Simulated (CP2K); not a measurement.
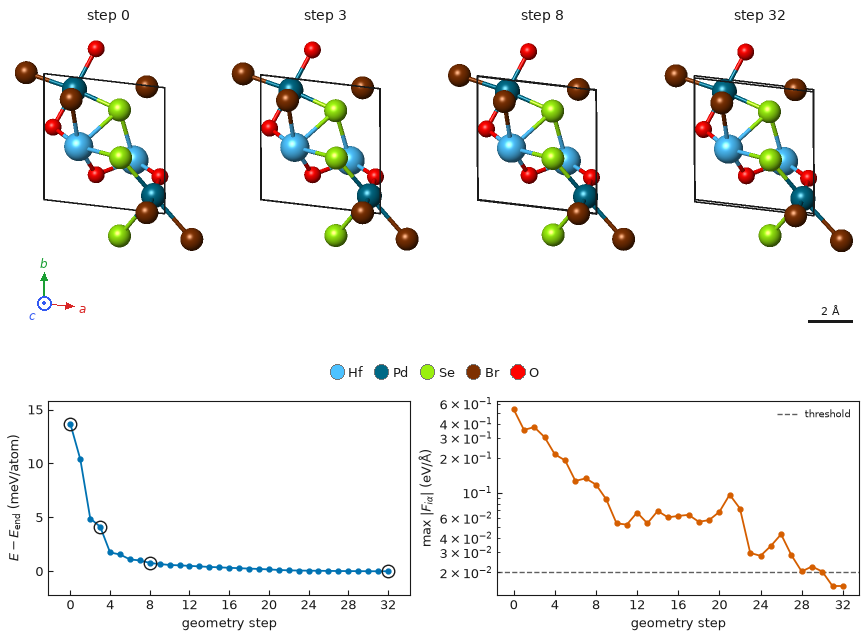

Frames of a relaxation of solid Hf2Pd2Se2Br2O3 (a generated structure, set up in P1), marked on the history of the run. A ball-and-stick model of the cell of the calculation, seen along the c axis.

The run lets cell and atoms move.

Level of theory: Kohn-Sham DFT of a periodic cell, PBEsol, GTH-PBE with UZH-DZVP basis (CP2K).

Input file:
```
&GLOBAL
  PROJECT hf2pd2se2br2o3_vcrelax
  RUN_TYPE CELL_OPT
  PRINT_LEVEL LOW
&END GLOBAL
&FORCE_EVAL
  METHOD QS
  STRESS_TENSOR ANALYTICAL
  &DFT
    BASIS_SET_FILE_NAME BASIS_MOLOPT_UZH
    POTENTIAL_FILE_NAME POTENTIAL_UZH
    &MGRID
      CUTOFF 600
      REL_CUTOFF 60
      NGRIDS 4
    &END MGRID
    &QS
      METHOD GPW
      EPS_DEFAULT 1.0E-9
      EXTRAPOLATION USE_PREV_P
    &END QS
    &KPOINTS
      SCHEME MONKHORST-PACK 4 4 3
      GAMMA_CENTERED T
    &END KPOINTS
    &SCF
      SCF_GUESS ATOMIC
      EPS_SCF 1.0E-6
      MAX_SCF 100
      ADDED_MOS 40
      CHOLESKY OFF
      EPS_EIGVAL 1.0E-7
      &DIAGONALIZATION ON
        ALGORITHM STANDARD
      &END DIAGONALIZATION
      &MIXING ON
        METHOD BROYDEN_MIXING
        ALPHA 0.4
        BETA 1.5
        NBUFFER 8
      &END MIXING
      &SMEAR ON
        METHOD FERMI_DIRAC
        ELECTRONIC_TEMPERATURE 580.23
      &END SMEAR
    &END SCF
    &XC
      &XC_FUNCTIONAL
        &GGA_X_PBE_SOL
        &END GGA_X_PBE_SOL
        &GGA_C_PBE_SOL
        &END GGA_C_PBE_SOL
      &END XC_FUNCTIONAL
    &END XC
    &PRINT
      &KPOINTS ON
      &END KPOINTS
      &MULLIKEN ON
        &EACH
          CELL_OPT 0
        &END EACH
        ADD_LAST NUMERIC
      &END MULLIKEN
      &MO ON
        ENERGIES T
        OCCUPATION_NUMBERS T
        &EACH
          QS_SCF 0
          CELL_OPT 0
        &END EACH
        ADD_LAST NUMERIC
      &END MO
    &END PRINT
  &END DFT
  &SUBSYS
    &CELL
      A 5.7606928452 0.0000000000 0.0000000000
      B -0.5224826828 5.8471901151 0.0000000000
      C -1.4884463787 -0.8866333670 6.6503693678
      PERIODIC XYZ
    &END CELL
    &COORD
      SCALED
      Hf  0.7454000000 0.3960200000 0.3498900000
      Hf  0.2876300000 0.4532200000 0.5940100000
      Pd  0.9085400000 0.1329400000 0.8484900000
      Pd  0.2524900000 0.9032300000 0.3587400000
      Se  0.6346900000 0.4035500000 0.9371600000
      Se  0.6259700000 0.7817400000 0.5302300000
      Br  0.8527300000 0.9908900000 0.1535500000
      Br  0.2252600000 0.8208400000 0.8622300000
      O   0.9604000000 0.2892500000 0.5902600000
      O   0.4323300000 0.2452400000 0.4086400000
      O   0.0745700000 0.5830800000 0.3668200000
    &END COORD
    &KIND Hf
      BASIS_SET DZVP-MOLOPT-PBE-GTH-q12
      POTENTIAL GTH-PBE-q12
    &END KIND
    &KIND Pd
      BASIS_SET DZVP-MOLOPT-PBE-GTH-q18
      POTENTIAL GTH-PBE-q18
    &END KIND
    &KIND Se
      BASIS_SET DZVP-MOLOPT-PBE-GTH-q6
      POTENTIAL GTH-PBE-q6
    &END KIND
    &KIND Br
      BASIS_SET DZVP-MOLOPT-PBE-GTH-q7
      POTENTIAL GTH-PBE-q7
    &END KIND
    &KIND O
      BASIS_SET DZVP-MOLOPT-PBE-GTH-q6
      POTENTIAL GTH-PBE-q6
    &END KIND
    &PRINT
      &ATOMIC_COORDINATES ON
      &END ATOMIC_COORDINATES
      &CELL ON
      &END CELL
    &END PRINT
  &END SUBSYS
  &PRINT
    &FORCES ON
    &END FORCES
    &STRESS_TENSOR ON
    &END STRESS_TENSOR
  &END PRINT
&END FORCE_EVAL
&MOTION
  &CELL_OPT
    OPTIMIZER BFGS
    MAX_ITER 40
    MAX_FORCE [eV*angstrom^-1] 0.02
    RMS_FORCE [eV*angstrom^-1] 0.02
    MAX_DR 1.0E-2
    RMS_DR 1.0E-2
    EXTERNAL_PRESSURE [bar] 0.0
    PRESSURE_TOLERANCE [bar] 300
    KEEP_SPACE_GROUP T
  &END CELL_OPT
  &PRINT
    &TRAJECTORY ON
    &END TRAJECTORY
    &CELL ON
    &END CELL
    &FORCES ON
    &END FORCES
    &STRESS ON
    &END STRESS
    &RESTART OFF
    &END RESTART
    &RESTART_HISTORY OFF
    &END RESTART_HISTORY
  &END PRINT
&END MOTION
```

Launched with:
```bash
OMP_NUM_THREADS=1 mpirun -n 6 cp2k.psmp -i hf2pd2se2br2o3_vcrelax.inp -o hf2pd2se2br2o3_vcrelax.out
```

**What happens along the run?**

Over 32 geometry steps the energy falls by 13.7 meV per atom. Largest force component: 0.54 eV/Å at the start, 0.015 eV/Å at the end. A Se atom moves most relative to the cell: 0.061 Å along [1 2 2]. By element the largest moves are Se 0.061 Å, Br 0.051 Å, Pd 0.050 Å, O 0.029 Å, Hf 0.021 Å. Cell: a 5.761 → 5.692 Å (−1.2 %), b 5.870 → 5.772 Å (−1.7 %), c 6.872 → 6.763 Å (−1.6 %), α 96.3° → 97.1°, γ 95.1° → 95.4°. Volume −4.7 %. Some distances before and after: Pd–Se 2.926 → 2.752 Å, Hf–Hf 3.179 → 3.130 Å, Hf–Se 2.803 → 2.758 Å, Br–Pd 2.693 → 2.651 Å. Among the angles between lasting bonds that change: Se–Pd–Br 81.6° → 84.6°, Hf–Br–Pd 134.2° → 131.3°, Br–Pd–O 100.7° → 103.3°. The space group stays P1 (No. 1). From step 0 to 3: a Hf atom moves most (0.02 Å), volume −2.5 %, energy −9.5 meV per atom. From step 3 to 8: a Se atom moves most (0.05 Å), volume −2.0 %, energy −3.4 meV per atom. From step 8 to 32: a Br atom moves most (0.04 Å), volume −0.1 %, energy −0.8 meV per atom.

Cost: the PBEsol cell relaxation behind this (11 atoms in its input) took 8 min (wall time) on 6 MPI ranks of AMD EPYC 9R45 (Zen 5). The host was shared with other jobs, which can slow a run.
